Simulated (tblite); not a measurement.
# C4H15Al2NO2: the cost of one run

The runs use tblite 0.8.0 and PySCF 2.14.0, with density-fitted response routines of our own; the level of theory stands in each step. All values are computed, except where a source is named. Atoms are numbered from 0 throughout.

## 1. The molecule as given

24 atoms, charge 0, multiplicity 1; geometry from: force field or distance geometry start.

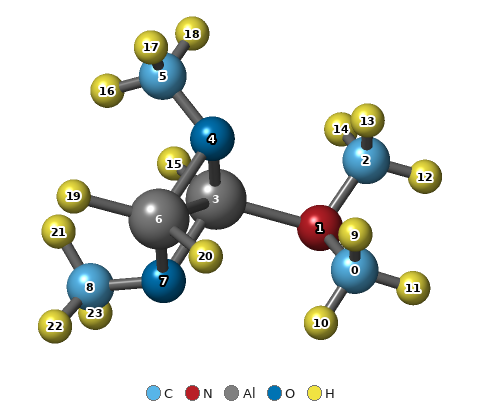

The starting geometry (carbon blue, nitrogen red, aluminium grey, oxygen blue, hydrogen yellow), atoms numbered.

## 2. Relaxing the molecule with GFN2-xTB

Job settings and geometry (Å):

```
{"job": {"kind": "relax", "xc": "GFN2-xTB", "basis": "xTB"}, "charge": 0, "multiplicity": 1}
C      2.003800    -0.869900     1.413300
N      1.789300    -0.949900    -0.046400
C      2.800800    -0.138300    -0.730100
Al     0.010100    -0.360800    -0.520900
O     -0.265000     1.383500     0.029800
C     -0.897700     2.114900    -1.014200
Al    -1.535300     0.647300     1.148000
O     -1.250000    -1.106600     0.623100
C     -2.357100    -1.580000    -0.127500
H      1.880300     0.178300     1.781400
H      1.258200    -1.516200     1.938700
H      3.004500    -1.239900     1.684200
H      3.810600    -0.492300    -0.484100
H      2.712500     0.936900    -0.448500
H      2.657900    -0.219300    -1.831200
H     -0.316200    -0.606400    -2.047300
H     -1.755200     1.602500    -1.495300
H     -1.254800     3.080700    -0.608300
H     -0.145600     2.359100    -1.792300
H     -3.008900     1.151300     0.813400
H     -1.121600     0.849800     2.683900
H     -2.739200    -0.867100    -0.907100
H     -3.195400    -1.799300     0.575100
H     -2.097800    -2.538500    -0.630100
```

Run with:

```
$ OMP_NUM_THREADS=1 python probes_run.py task.json out
```

The driver reads the jobs from task.json and runs them one after another.

**Question.** How long does this first job take on 1 thread of Arm Neoverse V2, shared host, and how much memory does it need?

About 2.2 s, with a peak of 0.19 GiB.
